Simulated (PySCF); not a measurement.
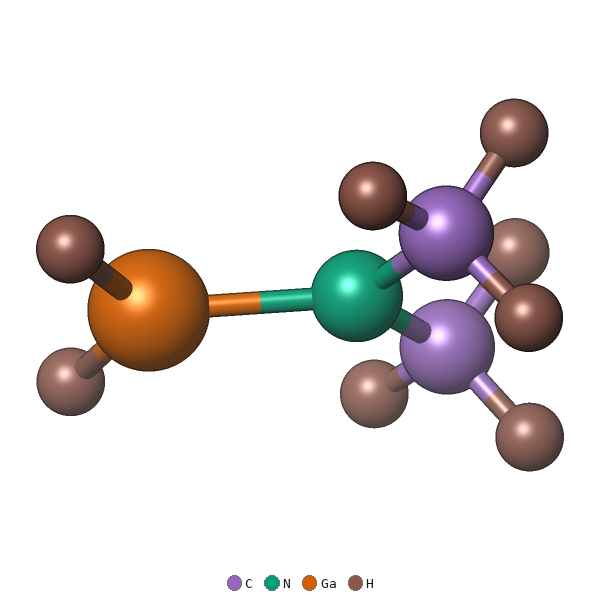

The picture shows a molecular structure as a ball-and-stick model.

The computed structure is the end point of a PBE0-D3(BJ)/def2-SVP optimisation. No frequency run is at hand to confirm it as a minimum.

> What is the molecular formula?

C₂H₈GaN, 12 atoms: 2 carbon, 8 hydrogen, 1 gallium and 1 nitrogen.

> Count the bonded pairs by element.

6 C–H, 2 C–N, 2 Ga–H, 1 Ga–N.

> Give a SMILES string for it.

C[N](C)[GaH2]

> How many sets of symmetry-equivalent atoms are there?

6: 2 C, 1 N, 1 Ga, 4 H, 2 H, 2 H.

More results for the same structure follow; atom numbers are the same in all pictures, views and colours differ.

### Geometry

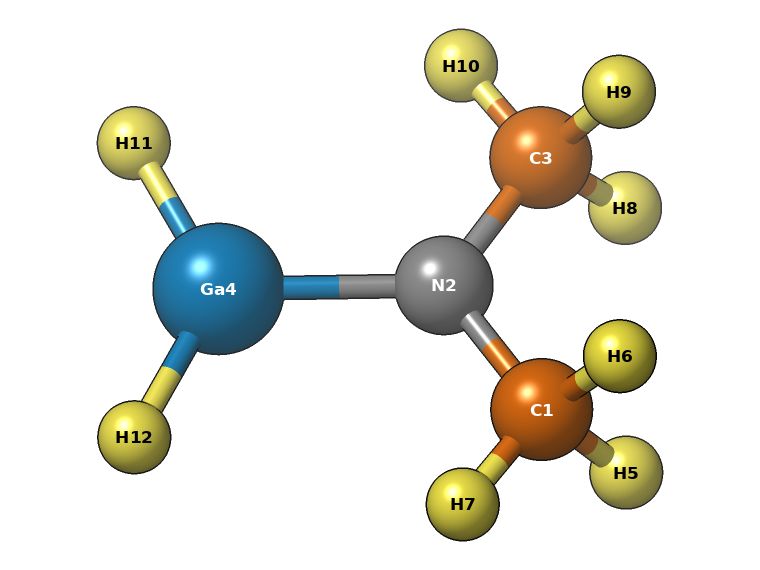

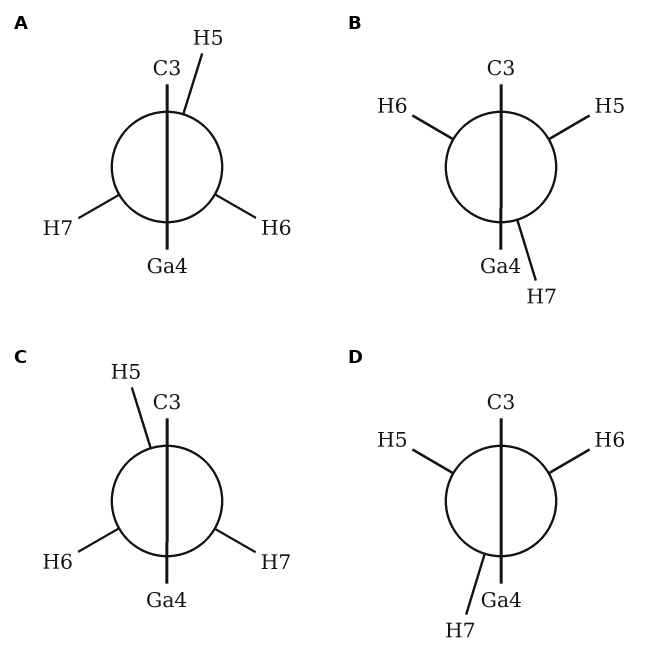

Depth is shown by fading: the farther an atom, the more it takes the colour of the background. Bonds that would overlap in a projection are set slightly apart. No frequency run is at hand to confirm it as a minimum.

> Which Newman projection shows the view along N2–C1, with N2 in front?

D. The torsion angle Ga4–N2–C1–H5 is 120°, anticlinal.

### Excitation

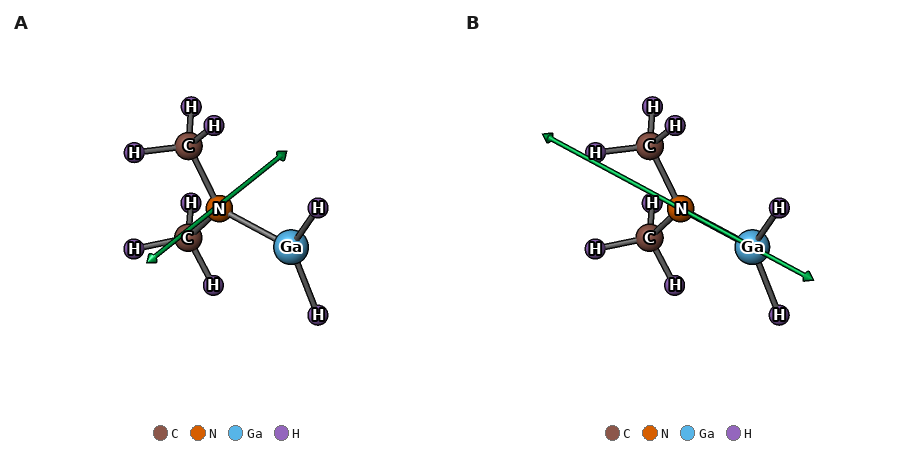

The double arrows show the directions of two transition dipoles from the ground state (lengths mean nothing). No frequency run is at hand to confirm it as a minimum. Method: TDDFT ωB97X-D/def2-SVPD, vertical, gas phase, core orbitals frozen in the response (PySCF 2.14.0).

> One belongs to singlet state 1 and one to singlet state 4. Which is which?

A: state 4, 6.60 eV (188 nm), oscillator strength 0.017, mainly HOMO → LUMO+3 (weight 0.66).
B: state 1, 5.00 eV (248 nm), oscillator strength 0.16, mainly HOMO → LUMO (weight 0.97).

### Spin–spin coupling

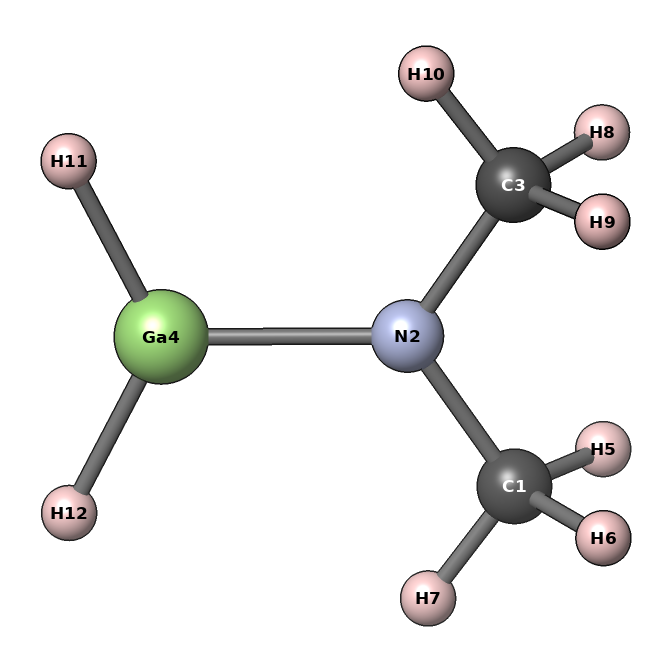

No frequency run is at hand to confirm it as a minimum. Properties computed with B3LYP/pcJ-1 (pcSseg-1 on Ga) indirect spin-spin coupling, non-relativistic, gas phase (PySCF 2.14.0). Isotopes: 13C, 1H, 15N.

Give the spin–spin coupling constants of these pairs, with the number of bonds between them: C1/N2, N2/C3, N2/H9, N2/H7, N2/H5, N2/H11, N2/H8, N2/H12, N2/H6, N2/H10.

```
   pair  bonds apart  J (Hz)
 C1, N2            1    −8.0
 N2, C3            1    −8.0
 N2, H9            2     0.6
 N2, H7            2    −2.0
 N2, H5            2     0.6
N2, H11            2   −11.9
 N2, H8            2     0.6
N2, H12            2   −11.9
 N2, H6            2     0.6
N2, H10            2    −2.0
```

### Core levels

No frequency run is at hand to confirm it as a minimum. Method: delta-SCF UKS SCAN, pcX-2 on the ionised atom, pcseg-1 elsewhere, spin-free X2C (PySCF 2.14.0).

Give the core-electron binding energies (to vacuum) of C1 1s, N2 1s.

```tsv
atom	level	binding energy (eV)
C1	1s	291.3
N2	1s	404.0
```

Time and hardware: 4 timed runs behind this (inputs of 12 atoms) needed 56 s to 2.3 min of wall time each, on one thread (processor not recorded). Of these: PBE0-D3(BJ)/def2-SVP geometry optimisation, 72 s; TDDFT wB97X-D/def2-SVPD, 2.3 min. The times give a sense of scale, and aren't a controlled comparison.
